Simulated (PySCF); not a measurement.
# NMR shielding calculation of C4H3F3OSi

The run: NMR shielding calculation of C4H3F3OSi, SMILES C#C[SiH2]C(=O)C(F)(F)F. Method and program: GIAO BP86/pcSseg-1 NMR shielding, non-relativistic, gas phase (PySCF 2.14.0).

The geometry comes from this level: GFN2-xTB. It belongs to a series of runs on one base structure; here: BP86/pcSseg-1; conv 1e-11. Figures and captions count atoms from 1; the log counts them from 0 in places.

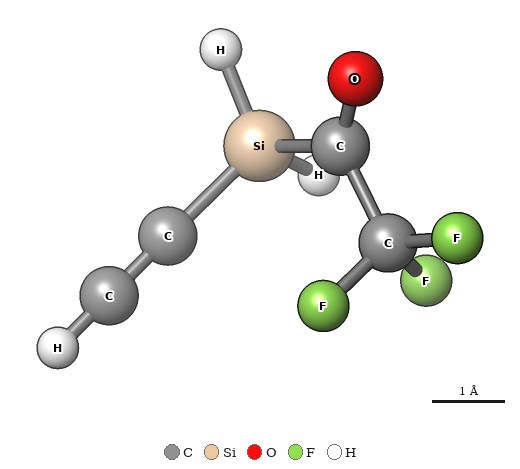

Figure 1. The structure as given in the input (ball-and-stick view, seen at an oblique angle). Bond lengths as drawn: C–C 1.20 to 1.55 Å, C–F 1.33 to 1.35 Å, C–H 1.05 Å, C–O 1.20 Å, C–Si 1.84 to 1.93 Å and H–Si 1.46 Å.

## Summary

- outcome: converged
- total energy: −818.376624 hartree
- HOMO: −6.44 eV
- LUMO: −3.50 eV
- dipole moment: 2.42 D
- isotropic shielding, C: −40.7 to 104.5 ppm
- isotropic shielding, Si: 417.3 ppm
- isotropic shielding, O: −471.0 ppm
- isotropic shielding, F: 224.0 to 261.4 ppm
- isotropic shielding, H: 26.5 to 29.5 ppm
- hardware: 1 CPU thread, shared host
- wall time: 27 s
- peak memory: 0.8 GiB

## Notes

Settings chosen away from the usual ones: BP86/pcSseg-1; conv 1e-11.

## The input
```
{"job": {"kind": "nmr", "xc": "BP86", "basis": "pcSseg-1", "pop": false, "scf": {"conv": 1e-11}}, "charge": 0, "multiplicity": 1}
C      2.523293    -0.196885    -1.077934
C      1.793711     0.072102    -0.159380
Si     0.648254     0.470809     1.228678
C     -1.012594     0.911701     0.347221
O     -1.586663     1.961097     0.433605
C     -1.610302    -0.216668    -0.525868
F     -2.866894    -0.002979    -0.914224
F     -0.872468    -0.402260    -1.632470
F     -1.593719    -1.382364     0.146932
H      3.159705    -0.431381    -1.882575
H      0.388002    -0.700914     2.063392
H      1.030872     1.681775     1.946597
```

The first line tells a small driver script what to run in PySCF; the rest is the geometry in Å.

Launch command:
```bash
OMP_NUM_THREADS=1 python <driver script> task.json out
```

## Output
```
final grid: 118896 points
cycle   1  E = -818.1011253409  dE =  1.351e+00  |g| = 1.233e+00  |ddm| = 3.383e+00
cycle   2  E = -816.4342787894  dE =  1.667e+00  |g| = 3.182e+00  |ddm| = 3.727e+00
cycle   3  E = -818.3189319468  dE = -1.885e+00  |g| = 5.233e-01  |ddm| = 3.234e+00
cycle   4  E = -818.3628289206  dE = -4.390e-02  |g| = 2.667e-01  |ddm| = 5.486e-01
cycle   5  E = -818.3717659110  dE = -8.937e-03  |g| = 1.367e-01  |ddm| = 2.066e-01
cycle   6  E = -818.3760492799  dE = -4.283e-03  |g| = 4.772e-02  |ddm| = 1.148e-01
cycle   7  E = -818.3765958712  dE = -5.466e-04  |g| = 1.081e-02  |ddm| = 3.572e-02
cycle   8  E = -818.3766221900  dE = -2.632e-05  |g| = 2.454e-03  |ddm| = 1.223e-02
cycle   9  E = -818.3766234214  dE = -1.231e-06  |g| = 7.797e-04  |ddm| = 2.613e-03
cycle  10  E = -818.3766234794  dE = -5.799e-08  |g| = 3.947e-04  |ddm| = 7.407e-04
cycle  11  E = -818.3766235507  dE = -7.131e-08  |g| = 9.297e-05  |ddm| = 3.119e-04
cycle  12  E = -818.3766235052  dE =  4.555e-08  |g| = 2.787e-05  |ddm| = 1.034e-04
cycle  13  E = -818.3766235053  dE = -1.107e-10  |g| = 1.760e-05  |ddm| = 3.473e-05
cycle  14  E = -818.3766235054  dE = -5.934e-11  |g| = 2.411e-06  |ddm| = 1.316e-05
cycle  15  E = -818.3766235054  dE =  1.592e-12  |g| = 9.813e-07  |ddm| = 2.143e-06
converged SCF energy = -818.3766235054

GIAO shielding tensors (ppm)
atom      isotropic    diamagn.    paramagn.     s11        s22        s33       span
  0 C       74.738     259.438    -184.699     -9.438     -6.779    240.432    249.870
  1 C      104.498     258.643    -154.146     11.735     18.473    283.285    271.550
  2 Si     417.293     881.385    -464.092    385.013    415.313    451.554     66.542
  3 C      -40.696     254.099    -294.795   -137.998    -53.122     69.032    207.030
  4 O     -471.009     394.985    -865.994  -1296.795   -480.772    364.540   1661.335
  5 C       52.381     244.945    -192.564     31.446     46.765     78.933     47.487
  6 F      261.356     467.860    -206.504    188.461    264.358    331.249    142.788
  7 F      223.955     476.418    -252.462    148.508    221.984    301.373    152.865
  8 F      240.111     475.410    -235.299    158.070    241.059    321.203    163.132
  9 H       29.457      33.216      -3.759     24.558     24.995     38.819     14.260
 10 H       26.538      28.314      -1.776     23.608     25.598     30.407      6.799
 11 H       27.375      27.895      -0.520     24.222     25.372     32.532      8.310
```

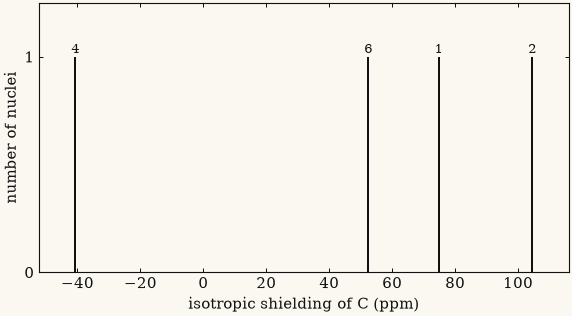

Figure 2. Isotropic shieldings of the carbon nuclei in this fixed geometry, labelled by atom number; shielding grows to the right, so chemical shift grows to the left. The least shielded is C4 (−40.7 ppm), the most shielded C2 (104.5 ppm).

Hardware: one thread of Arm Neoverse V2. The machine was shared with other jobs.
